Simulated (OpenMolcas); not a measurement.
# CCSD(T)/def2-TZVPP (core potential) run of SnO (tin(ii) oxide)

Aim: the vertical electron affinity of SnO (tin(ii) oxide) at CCSD(T)/def2-TZVPP (core potential), from 2 runs. 

The calculation is run with OpenMolcas 26.06.

## Step 1: The structure to begin with

SnO: 2 atoms, total charge 0, spin state singlet. As SMILES, `[O]=[Sn]`. The shape is that of a PBE0-D4/def2-TZVP optimisation.

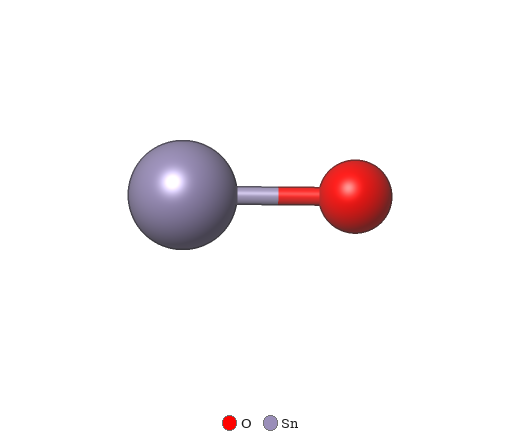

Viewed from a chosen angle; oxygen red, tin purple.

## Step 2: A single-point energy at CCSD(T)/def2-TZVPP (core potential)

mol.xyz

```xyz
2

O      0.000000     0.000000    -0.007080
Sn     0.000000     0.000000     1.810660
```

job.inp

```
* OSn CCSD(T)

&gateway
 baslib=$CurrDir
 coord=mol.xyz
 basis=def2-TZVPP
 group=NoSym

&seward

&scf
 prorbitals=0

&rasscf
 fileorb=$Project.ScfOrb
 spin=1
 nactel=0 0 0
 inactive=15
 ras2=0
 outorbitals=Canonical
 orblisting=Nothing

&motra
 jobiph
 frozen=5

&ccsdt
 cct
 triples=2
 iterations=50
 extrapolation=5 4
```

The basis set def2-TZVPP is read from a file made from the Basis Set Exchange's data (not shown).

The run is started by

```sh
export MOLCAS_MEM=1860
pymolcas job.inp > job.log
```

The log of the run, cut to the lines that bear on the results:

```text
--- Start Module: gateway ---
[...]
--- Stop Module: gateway /rc=_RC_ALL_IS_WELL_ ---
[...]
      Basis functions           81
[...]
       Convergence after  14 Iterations
[...]
::    Total SCF energy                               -288.2186504463
[...]
      Total spin, S                                     0.0000000000
[...]
      Number of active orbitals                  0
[...]
      Spin quantum number                      0.0
[...]
      Active orbitals                            0
[...]
      Number of CSFs                             1
[...]
      Number of root(s) required                 1
[...]
      Convergence after  4 iterations
[...]
      Natural orbitals and occupation numbers for root  1
      ************************************************************************************************************************
      *                                                    Final results                                                     *
      ************************************************************************************************************************
[...]
::    RASSCF root number  1 Total energy:   -288.21865045
[...]
      Total electronic charge=   30.000000
      Total            charge=   -0.000000
[...]
      Dipole Moment (debye):
      Origin of the operator (angstrom)=    0.0000    0.0000    1.5967
                   X=  1.8331E-15               Y= -1.8219E-15               Z=  5.2244E+00           Total=  5.2244E+00
      Quadrupole Moment (debye*angstrom):
[...]
--- Start Module: motra ---
[...]
      *** WARNING: Default frozen orbitals is overwritten by user input.
      *** Default values:   1
[...]
--- Stop Module: motra /rc=_RC_ALL_IS_WELL_ ---
--- Start Module: ccsdt ---
[...]
      Convergence after                    18  Iterations
      Total energy (diff) :    -288.75858553      -0.00000003
[...]
 METHOD                       : CCSD+T(CCSD)+<T3(1)WT1> = CCSD(T)
[...]
       CCSD     =      -288.7585855290974
[...]
--- Stop Module: ccsdt /rc=_RC_ALL_IS_WELL_ ---
[...]
```

Run time: 32 s. Hardware: 1 thread of Arm Neoverse V2, shared host; peak memory 0.45 GiB.

## Step 3: The doublet anion, same level

mol.xyz is that of step 2.

job.input

```
&GATEWAY
 BasLib=$CurrDir
 Coord=mol.xyz
 Basis=def2-TZVPP
 Group=NoSym

&SEWARD

&SCF
 UHF
 Charge=-1
 Spin=2
 PrOrbitals=0

&RASSCF
 FileOrb=$Project.UnaOrb
 Spin=2
 Nactel=1 0 0
 Inactive=15
 Ras2=1
 OutOrbitals=Canonical
 OrbListing=Nothing

&MOTRA
 JobIph
 Frozen=5

&CCSDT
 CCT
 Triples=3
 Iterations=50
 Extrapolation=5 4
```

The basis set def2-TZVPP is read from a file made from the Basis Set Exchange's data (not shown).

The run is started by

```sh
export MOLCAS_MEM=1860
pymolcas job.input > job.log
```

The log of the run, cut to the lines that bear on the results:

```text
--- Start Module: gateway ---
[...]
--- Stop Module: gateway /rc=_RC_ALL_IS_WELL_ ---
[...]
      Basis functions           81
[...]
       Convergence after  34 Iterations
[...]
::    Total SCF energy                               -288.2221410897
[...]
      Total spin, S                                     0.5143493856
[...]
      Number of active orbitals                  1
[...]
      Spin quantum number                      0.5
[...]
      Active orbitals                            1
[...]
      Number of CSFs                             1
[...]
      Number of root(s) required                 1
[...]
      Convergence after 13 iterations
[...]
      printout of CI-coefficients larger than  0.05 for root  1
      energy=    -288.218323
      conf/sym  1     Coeff  Weight
             1  u   1.00000 1.00000
      Natural orbitals and occupation numbers for root  1
      sym 1:   1.000000
      ************************************************************************************************************************
      *                                                    Final results                                                     *
[...]
::    RASSCF root number  1 Total energy:   -288.21832307
[...]
      Total electronic charge=   31.000000
      Total            charge=   -1.000000
[...]
      Dipole Moment (debye):
      Origin of the operator (angstrom)=    0.0000    0.0000    1.5967
                   X= -6.4811E-08               Y= -1.3594E-07               Z=  3.9836E+00           Total=  3.9836E+00
      Center of Charge (angstrom)
[...]
--- Start Module: motra ---
[...]
      *** WARNING: Default frozen orbitals is overwritten by user input.
      *** Default values:   1
[...]
--- Stop Module: motra /rc=_RC_ALL_IS_WELL_ ---
--- Start Module: ccsdt ---
[...]
      Convergence after                    18  Iterations
      Total energy (diff) :    -288.76477479      -0.00000005
[...]
 METHOD                       : CCSD+T(CCSD)+<T3(1)WT1>+<T3(1)UT2> = CCSD(T)
[...]
       CCSD     =      -288.7647747860422
[...]
--- Stop Module: ccsdt /rc=_RC_ALL_IS_WELL_ ---
[...]
```

Wall time 40 s (1 thread of Arm Neoverse V2, shared host); peak memory 0.45 GiB.

## Step 4: Results

At CCSD(T)/def2-TZVPP (core potential), 5 core orbitals frozen:

| quantity | value |
| --- | --- |
| singlet SnO: total energy | -288.78569 Eh |
| singlet SnO: dipole moment (mean-field density) | 5.22 D |
| singlet SnO: HOMO energy (Hartree–Fock orbitals) | -10.41 eV |
| singlet SnO: LUMO energy (Hartree–Fock orbitals) | 0.27 eV |
| singlet SnO: HOMO–LUMO gap (Hartree–Fock orbitals) | 10.68 eV |
| singlet SnO: correlation energy (5 core orbitals frozen) | -567.0 mEh |
| singlet SnO: (T) correction | -27.11 mEh |
| doublet anion: total energy | -288.78934 Eh |
| doublet anion: (T) correction | -24.56 mEh |
| vertical electron affinity (to the doublet anion) | 0.099 eV |

At fixed nuclei the extra electron is bound by 0.10 eV (2.3 kcal/mol). The basis has no diffuse functions, so the error can be as large as this value. The triples (singlet SnO) make up 4.8 % of the correlation energy.
